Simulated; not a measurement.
# Stack of 1T-MgBr2 under alpha-Ga2Se3 ferroelectric layer, shifted by a third of the diagonal in a perpendicular field, part 2 of 3

Aim: how the stack of 1T-MgBr2 under alpha-Ga2Se3 ferroelectric layer, shifted by a third of the diagonal screens a field along its normal, and what the field does to its bands. A positive field points along +c.

Plane-wave DFT, PBEsol-D3(BJ), built-in PAW.

So far. Step 2 (Relaxing the slab): The lattice constant a goes from 3.860 to 3.739 Å.

## Step 3: Single point, field 0, start network

A sawtooth potential applies the field, turning back in the middle of the vacuum. With the dipole correction the typed value is the field outside the slab. The induced dipole is small, so the SCF threshold is tight.

The cell differs from the one that the last finished run ended in (c 55.396 → 30.981 Å).

input.yaml reads:

```yaml
crystal:
  lattice:
    - [3.7389049457, 0.0, 0.0]
    - [-1.8694524729, 3.2379866653, 0.0]
    - [0.0, 0.0, 30.9809373096]
  atoms:
    - { symbol: Br, position: [0.6666666667, 0.3333333333, 0.2905012173] }
    - { symbol: Mg, position: [0.0, 0.0, 0.3397389307] }
    - { symbol: Br, position: [0.3333333333, 0.6666666667, 0.3888677448] }
    - { symbol: Se, position: [0.3333333333, 0.6666666667, 0.506749244] }
    - { symbol: Ga, position: [0.6666666667, 0.3333333333, 0.5437683472] }
    - { symbol: Se, position: [0.6666666667, 0.3333333333, 0.6186569782] }
    - { symbol: Ga, position: [0.0, 0.0, 0.6692252637] }
    - { symbol: Se, position: [0.3333333333, 0.6666666667, 0.7094987827] }
kpoints:
  mp_grid: { grid: [12, 12, 1] }
  band_path:
    path: [[0, 0, 0], [0.5, 0, 0], [0.33333333, 0.33333333, 0], [0, 0, 0]]
    npoints: 16
hamiltonian:
  xc: pbesol
  dispersion: d3bj
scf:
  occupations: { method: fermi_dirac, width: 0.05 }
  convergence: { dr2_threshold: 1.0e-10 }
efield:
  axis: 3
  dipole_correction: true
  ramp_position: 0.97
  ramp_width: 0.06
  amplitude: 0
output:
  dos: { projected: true, e_range: [-6, 5] }
  bader: true
  write_potential: true
  write_density: true
  volumetric_format: npy
  elf: true
```

Started as:

```console
> dft run input.yaml --threads 4 --pin off --max-ram 6144MiB --backend cpu --events-out ev --progress --plain --runs-dir out
```

Numbers of over 12 decimals in the logs are rounded to 6 here.

What it wrote:

```text
[...]
Crystal: 8 atoms, lattice volume = 375.071 Å³
Basis set: ecut = 420 eV, 7363 PW (Γ)
Bands: 59, of which v1, the nominal top of the filled ones, is band 49 counted from 1 (48 counted from 0)
Symmetry: 6 space group operations
[...]
k-points: 19 of 144 (time reversal used)
[...]
SCF iter   1: F=—  HF=-31152.769787 eV  |F-HF|=—  |Δ(HF+E_count)|=         —  Δρ=2.11e-3  dr2=1.20e-1  ethr=1.77e-3  p=-0.025 e·Å  D=-1.20e-2 V/Å  ΔV_dip=0.37 eV  dr2_dipole=4.63e-2  V_vac-E_F(+/−)=5.37/4.99 eV  ⟨swp⟩=10.4  Hψ=5193  notcnv=0  defer=5
efield: sawtooth ramp at fractional position 0.9700 (set: `efield.ramp_position`, or a place that a band, a saddle search or an elastic batch's reference lends), width 0.0600; the density the first Hamiltonian is built on has a dipole p = -0.025 e·Å; the dipole correction subtracts the counter field D = -1.20e-2 V/Å, which shifts the + side's vacuum level by +0.37 eV against the − side's; the planar-averaged density in the ramp window peaks in size at 1.3e-5 e/Å³
[...]
SCF iter   2: F=—  HF=-31152.779073 eV  |F-HF|=—  |Δ(HF+E_count)|=   9.29e-3  Δρ=2.38e-3  dr2=2.72e-1  ethr=1.23e-4  p=-0.126 e·Å  D=-6.10e-2 V/Å  ΔV_dip=1.89 eV  dr2_dipole=8.16e-2  V_vac-E_F(+/−)=5.74/3.85 eV  ⟨swp⟩=3.3  Hψ=1913  notcnv=0  defer=67
[...]
SCF iter  13: F=-31152.749894 eV  HF=-31152.749894 eV  |F-HF|=3.27e-11  |Δ(HF+E_count)|=  7.28e-12  Δρ=7.76e-8  dr2=8.05e-11  ethr=1.00e-12  p=-0.084 e·Å  D=-4.07e-2 V/Å  ΔV_dip=1.26 eV  dr2_dipole=8.77e-12  V_vac-E_F(+/−)=5.42/4.16 eV  ⟨swp⟩=2.0  Hψ=2482  notcnv=0
SCF 1 converged in 13 iterations: F = -31152.749894 eV  dr2 = 8.05e-11
[...]
NSCF: frozen V_eff on 49 k-points
efield: sawtooth ramp at fractional position 0.9700 (kept from the solve that this one continues, or follows in the run), width 0.0600; the density the first Hamiltonian is built on has a dipole p = -0.084 e·Å; the dipole correction subtracts the counter field D = -4.07e-2 V/Å, which shifts the + side's vacuum level by +1.26 eV against the − side's; the planar-averaged density in the ramp window peaks in size at 1.2e-5 e/Å³
[...]
SCF converged after 13 iterations
Free energy (F): -31152.749894 eV
[...]
Internal energy: -31152.749892 eV  (E = F + TS)
E sigma→0 (E₀):  -31152.749893 eV
Entropy (-TS):   -0.000002 eV (-0.000 meV/atom)
Fermi energy:    1.464059 eV
Dipole field:    D = -0.040657 V/Å  (p = -0.084274 e·Å, saw-weighted, corrected)
Work function:   Φ+ = 5.4221 eV   Φ− = 4.1625 eV
Levels:          The Fermi level and band energies are counted from a zero that moves with the ramp; work functions are not
[...]
--- Band table (eV; the first three rows and the last of 19) ---
  k-point 0: bands = [... 45 lower, 0.5354, 0.5354, 0.6782, 0.6782, 1.9855, 3.0613, 3.4262, 4.4180, ... 6 higher]
  k-point 1: bands = [... 45 lower, -0.1402, 0.2056, 0.4297, 0.8478, 2.4580, 3.4842, 3.7155, 4.7328, ... 6 higher]
  k-point 2: bands = [... 45 lower, -0.5006, -0.2555, -0.1185, 0.8927, 2.9542, 3.6910, 4.2731, 4.6508, ... 6 higher]
  k-point 18: bands = [... 45 lower, -2.1788, -1.6249, -1.2718, 0.2818, 2.7434, 3.3673, 4.6379, 5.0893, ... 6 higher]
--- Bader charges: 8 sites ---
  site symbol  charge [e]  shift [e]
     0     Br     -0.8325     0.0005
     1     Mg      1.6646     0.0010
     2     Br     -0.8356     0.0005
     3     Se     -0.6387     0.0009
     4     Ga      0.9250     0.0017
     5     Se     -0.6960     0.0004
     6     Ga      1.0100     0.0002
     7     Se     -0.5968     0.0003
  estimated error of the sums over rays = 4.3e-4 e
```

Wall time 28 s (4 threads of AMD EPYC 9R14 (Zen 4), shared host); peak memory 1.3 GiB.

In the SCF lines HF is the Harris–Foulkes energy and dr2 the Hartree energy of the density residual, in eV; the loop may stop once dr2 is under the threshold and the program's other checks hold. Hψ counts applications of the Hamiltonian.

This step gave:

```
dipole along the normal            : -0.08427 e·Å
gap along the path                 : 1.090 eV
smallest direct gap along the path : 1.307 eV
step between the vacuum levels     : 1.260 eV
ionisation energy, upper face      : 5.991 eV
electron affinity, upper face      : 4.901 eV
ionisation energy, lower face      : 4.731 eV
gap, the smaller of path and mesh  : 1.090 eV
```

Running mean over a fixed 2.7 Å (it still follows the layers) of the planar mean; the ramp of the sawtooth is left out. The electron's electrostatic potential energy less the Fermi level by z:

```csv
z (Å),electron's electrostatic potential energy less the Fermi level (eV)
4,4.16
6,4.14
8,-1.23
10,-7.21
12,-5.12
14,1.71
16,-4.50
18,-1.97
20,-3.74
22,-2.22
24,4.64
26,5.42
```

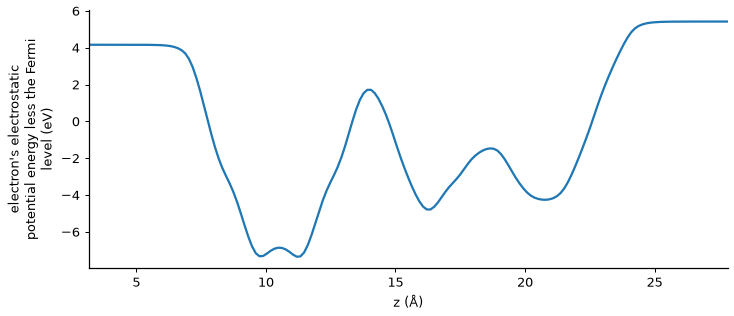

Electron's electrostatic potential energy less the Fermi level against z.

The density of states has structure finer than the step of the table below, so its rows give means over 0.5 eV, whole bins alone (the curve runs from -6 to 2.52 eV). Peaks (eV: height): -4.98: 10.7, -4.73: 14.4, -4.37: 9.82, -4.10: 8.46, -3.85: 14.2, -1.78: 7.92, -1.23: 9.04.

Density of states against energy, zero at the Fermi level of the run, which the smearing sets inside the gap; means over each step:

```csv
energy (eV),density of states (states/eV a cell)
-5.5,1.91
-5.0,5.90
-4.5,6.52
-4.0,8.11
-3.5,7.36
-3.0,4.75
-2.5,2.99
-2.0,3.13
-1.5,2.67
-1.0,3.10
-0.5,0.512
0.0,0
0.5,0.268
1.0,1.61
1.5,3.48
2.0,2.45
```

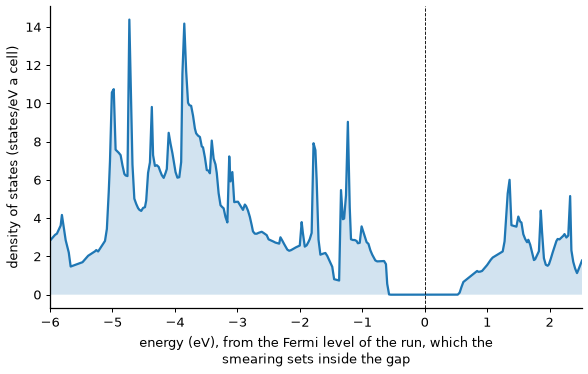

Density of states, plotted against energy.

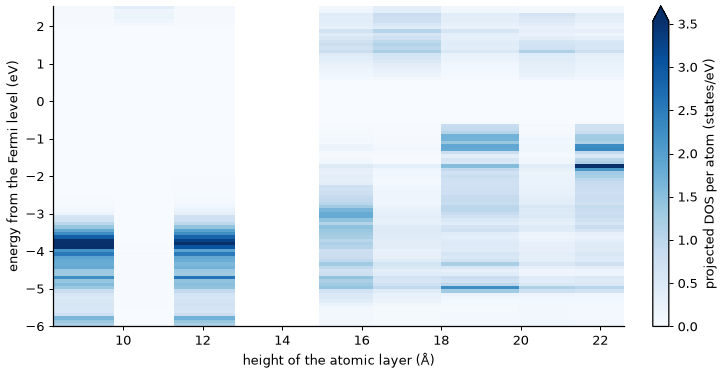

Projected DOS per atom over height of the atomic layer and energy from the Fermi level. Layers: Br Mg Br Se Ga Se Ga Se from below.

The electronic bands at the labelled points (eV, zero at the Fermi level of the run, which the smearing sets inside the gap):

```csv
point,band 46,band 47,band 48,band 49,band 50,band 51,band 52,band 53
Γ,-0.93,-0.93,-0.79,-0.79,0.52,1.60,1.96,2.95
M,-2.99,-2.82,-1.74,-0.90,0.55,0.91,1.99,2.44
K,-3.64,-3.09,-2.74,-1.18,1.28,1.90,3.17,3.63
Γ,-0.93,-0.93,-0.79,-0.79,0.52,1.60,1.96,2.95
```

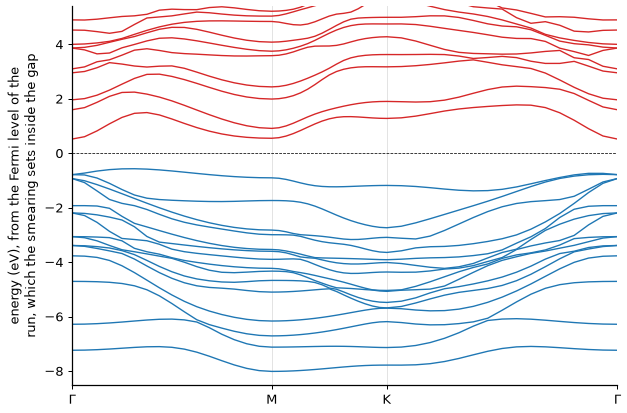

Electronic bands along the path; lines of filled and empty bands in two colours.

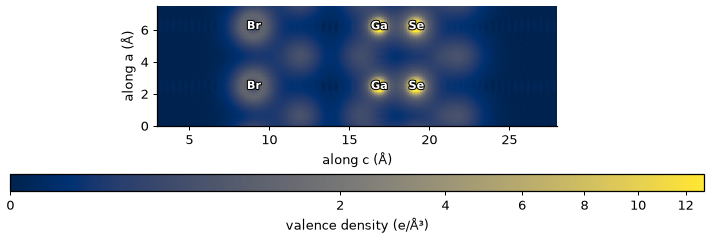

Valence density in the ca plane at fractional y = 0.333, with atoms of Br and Ga and Se within 0.2 Å of it. It is the smooth field of the valence electrons, not physical close to the nuclei. The colour scale is stretched toward low values. The far vacuum is left out of the map.

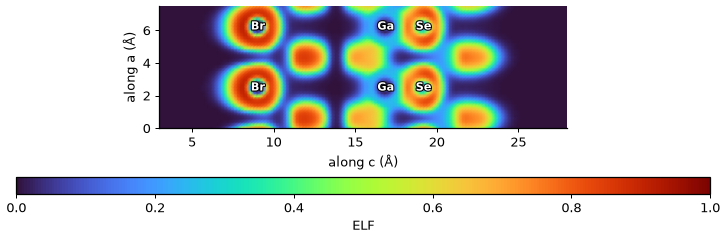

ELF in the ca plane at fractional y = 0.333, with atoms of Br and Ga and Se within 0.2 Å of it. It is the smooth field of the valence electrons, not physical close to the nuclei. The far vacuum is left out of the map.

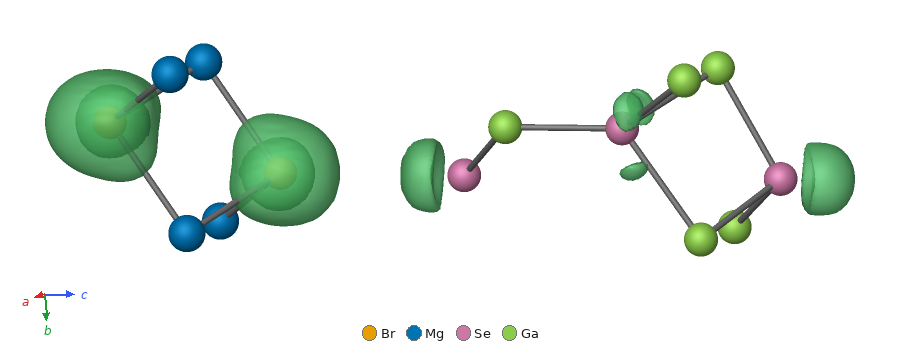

Surface of ELF = 0.83.

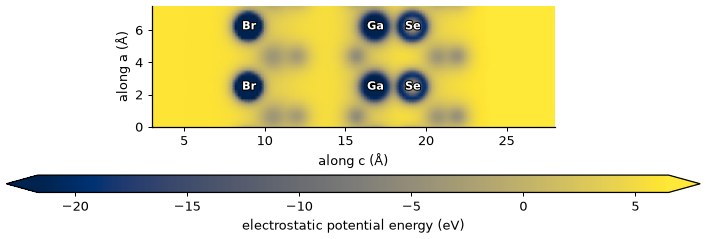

Electrostatic potential energy in the ca plane at fractional y = 0.333, with atoms of Br and Ga and Se within 0.2 Å of it. With pseudopotentials it is smooth inside the atoms' cores, unlike the true potential. The far vacuum is left out of the map.

The gap is 1.09 eV, with the valence edge 5.99 eV and the conduction edge 4.90 eV under the upper vacuum level.

## Step 4: Single point, field 0.05 V/Å

Edit input.yaml of step 3 so:

```diff
@@ -30,6 +30,4 @@
   ramp_width: 0.06
-  amplitude: 0
+  amplitude: 0.05
 output:
-  dos: { projected: true, e_range: [-6, 5] }
-  bader: true
   write_potential: true
@@ -37,2 +35 @@
   volumetric_format: npy
-  elf: true
```

What it wrote:

```text
[...]
Crystal: 8 atoms, lattice volume = 375.071 Å³
Basis set: ecut = 420 eV, 7363 PW (Γ)
Bands: 59, of which v1, the nominal top of the filled ones, is band 49 counted from 1 (48 counted from 0)
Symmetry: 6 space group operations
[...]
k-points: 19 of 144 (time reversal used)
[...]
k-point 0: bands = [... 45 lower, 0.5876, 0.5876, 0.7312, 0.7312, 2.0225, 3.1150, 3.3708, 4.3665, ... 6 higher]
  k-point 1: bands = [... 45 lower, -0.0854, 0.2582, 0.4820, 0.9003, 2.4948, 3.5352, 3.6614, 4.6820, ... 6 higher]
  k-point 2: bands = [... 45 lower, -0.4539, -0.2029, -0.0635, 0.9450, 2.9944, 3.7362, 4.2298, 4.6771, ... 6 higher]
  k-point 18: bands = [... 45 lower, -2.1270, -1.5970, -1.2202, 0.3366, 2.7904, 3.4079, 4.6114, 5.1074, ... 6 higher]
[key lines of the parts left out:]
SCF converged after 16 iterations
Free energy (F): -31152.746740 eV
Fermi energy:    1.512668 eV
Dipole field:    D = -0.020206 V/Å  (p = -0.041883 e·Å, saw-weighted, corrected)
```

Wall time 17 s (4 threads); peak memory 1.2 GiB; 67 s of CPU time.

The dipole is -0.0419 e·Å, 0.0424 e·Å from its value without field, and the gap 1.075 eV.

## Step 5: Atoms held, field -0.05 V/Å

Edit input.yaml of step 4 so:

```diff
@@ -30,3 +30,3 @@
   ramp_width: 0.06
-  amplitude: 0.05
+  amplitude: -0.05
 output:
```

What it wrote:

```text
[...]
Crystal: 8 atoms, lattice volume = 375.071 Å³
Basis set: ecut = 420 eV, 7363 PW (Γ)
Bands: 59, of which v1, the nominal top of the filled ones, is band 49 counted from 1 (48 counted from 0)
Symmetry: 6 space group operations
[...]
k-points: 19 of 144 (time reversal used)
[...]
k-point 0: bands = [... 45 lower, 0.4828, 0.4828, 0.6254, 0.6254, 1.9479, 3.0074, 3.4804, 4.4666, ... 6 higher]
  k-point 1: bands = [... 45 lower, -0.1953, 0.1528, 0.3774, 0.7953, 2.4204, 3.4321, 3.7691, 4.7787, ... 6 higher]
  k-point 2: bands = [... 45 lower, -0.5471, -0.3083, -0.1737, 0.8403, 2.9136, 3.6445, 4.3081, 4.6307, ... 6 higher]
  k-point 18: bands = [... 45 lower, -2.2308, -1.6513, -1.3235, 0.2269, 2.6961, 3.3264, 4.6559, 5.0792, ... 6 higher]
[key lines of the parts left out:]
SCF converged after 15 iterations
Free energy (F): -31152.755168 eV
Fermi energy:    1.414880 eV
Dipole field:    D = -0.061114 V/Å  (p = -0.126676 e·Å, saw-weighted, corrected)
```

Run time: 17 s. Hardware: 4 threads; peak memory 1.2 GiB.

The dipole is -0.127 e·Å, -0.0424 e·Å from its value without field, and the gap 1.105 eV.

## Step 6: Single point, field 0.1 V/Å

Edit input.yaml of step 5 so:

```diff
@@ -28,5 +28,5 @@
   dipole_correction: true
-  ramp_position: 0.97
-  ramp_width: 0.06
-  amplitude: -0.05
+  ramp_position: 0.9645
+  ramp_width: 0.071
+  amplitude: 0.1
 output:
```

What it wrote:

```text
[...]
Crystal: 8 atoms, lattice volume = 375.071 Å³
Basis set: ecut = 420 eV, 7363 PW (Γ)
Bands: 59, of which v1, the nominal top of the filled ones, is band 49 counted from 1 (48 counted from 0)
Symmetry: 6 space group operations
[...]
k-points: 19 of 144 (time reversal used)
[...]
k-point 0: bands = [... 45 lower, 0.6393, 0.6393, 0.7840, 0.7840, 2.0588, 3.1684, 3.3141, 4.3147, ... 6 higher]
  k-point 1: bands = [... 45 lower, -0.0308, 0.3105, 0.5341, 0.9525, 2.5309, 3.5751, 3.6168, 4.6292, ... 6 higher]
  k-point 2: bands = [... 45 lower, -0.4073, -0.1506, -0.0087, 0.9970, 3.0340, 3.7796, 4.1814, 4.7061, ... 6 higher]
  k-point 18: bands = [... 45 lower, -2.0753, -1.5678, -1.1689, 0.3913, 2.8371, 3.4483, 4.5784, 5.1315, ... 6 higher]
[key lines of the parts left out:]
SCF converged after 16 iterations
Free energy (F): -31152.745706 eV
Fermi energy:    1.560640 eV
Dipole field:    D = 0.000251 V/Å  (p = 0.000521 e·Å, saw-weighted, corrected)
```

It took 17 s on 4 threads; peak memory 1.2 GiB; 67 s of CPU time.

The dipole is 5.2e-4 e·Å, 0.0848 e·Å from its value without field, and the gap 1.059 eV.

## Step 7: Single point, field 0.2 V/Å

Edit input.yaml of step 6 so:

```diff
@@ -30,3 +30,3 @@
   ramp_width: 0.071
-  amplitude: 0.1
+  amplitude: 0.2
 output:
```

What it wrote:

```text
[...]
Crystal: 8 atoms, lattice volume = 375.071 Å³
Basis set: ecut = 420 eV, 7363 PW (Γ)
Bands: 59, of which v1, the nominal top of the filled ones, is band 49 counted from 1 (48 counted from 0)
Symmetry: 6 space group operations
[...]
k-points: 19 of 144 (time reversal used)
[...]
k-point 0: bands = [... 45 lower, 0.7415, 0.7415, 0.8897, 0.8897, 2.1292, 3.1966, 3.2749, 4.2092, ... 6 higher]
  k-point 1: bands = [... 45 lower, 0.0777, 0.4143, 0.6377, 1.0565, 2.5999, 3.4796, 3.6968, 4.5085, ... 6 higher]
  k-point 2: bands = [... 45 lower, -0.3139, -0.0467, 0.1003, 1.1005, 3.1111, 3.8507, 4.0821, 4.7504, ... 6 higher]
  k-point 18: bands = [... 45 lower, -1.9728, -1.5067, -1.0667, 0.4999, 2.9295, 3.5283, 4.4995, 5.1913, ... 6 higher]
[key lines of the parts left out:]
SCF converged after 16 iterations
Free energy (F): -31152.750000 eV
Fermi energy:    1.654386 eV
Dipole field:    D = 0.041183 V/Å  (p = 0.085364 e·Å, saw-weighted, corrected)
```

The job ended after 18 s (4 threads; peak memory 1.2 GiB; 68 s of CPU time).

The dipole is 0.0854 e·Å, 0.170 e·Å from its value without field, and the gap 1.026 eV.

## Step 8: Atoms held, field 0.3 V/Å

Edit input.yaml of step 7 so:

```diff
@@ -28,6 +28,8 @@
   dipole_correction: true
-  ramp_position: 0.9645
-  ramp_width: 0.071
-  amplitude: 0.2
+  ramp_position: 0.9622
+  ramp_width: 0.0756
+  amplitude: 0.3
 output:
+  dos: { projected: true, e_range: [-6, 5] }
+  bader: true
   write_potential: true
@@ -35 +37,2 @@
   volumetric_format: npy
+  elf: true
```

What it wrote:

```text
[...]
Crystal: 8 atoms, lattice volume = 375.071 Å³
Basis set: ecut = 420 eV, 7363 PW (Γ)
Bands: 59, of which v1, the nominal top of the filled ones, is band 49 counted from 1 (48 counted from 0)
Symmetry: 6 space group operations
[...]
k-points: 19 of 144 (time reversal used)
[...]
--- Bader charges: 8 sites ---
  site symbol  charge [e]  shift [e]
     0     Br     -0.8401     0.0005
     1     Mg      1.6645     0.0010
     2     Br     -0.8314     0.0005
     3     Se     -0.6526     0.0009
     4     Ga      0.9237     0.0017
     5     Se     -0.6930     0.0003
     6     Ga      1.0069     0.0002
     7     Se     -0.5780     0.0003
  estimated error of the sums over rays = 4.9e-4 e
[key lines of the parts left out:]
SCF converged after 16 iterations
Free energy (F): -31152.762782 eV
Fermi energy:    1.744540 eV
Dipole field:    D = 0.082147 V/Å  (p = 0.170271 e·Å, saw-weighted, corrected)
```

It took 30 s on 4 threads; peak memory 1.3 GiB.

The dipole is 0.170 e·Å, 0.255 e·Å from its value without field, and the gap 0.989 eV.

[end of part 2 of 3]

[Logs are printed without paths, hosts, clocks, repeated set-up lines and the standing remarks that a program may print on its own settings, such as how far it seeks lower states.]

[Hosts, paths, dates, database ids (printed as entryN), source tags and the programs' standing remarks are cut or masked in the printed files.]

[Maps of the electrostatic potential energy from the program leave out the sawtooth potential of an applied field or a dipole correction, so their vacuum need not be flat; planar profiles and work functions include it.]
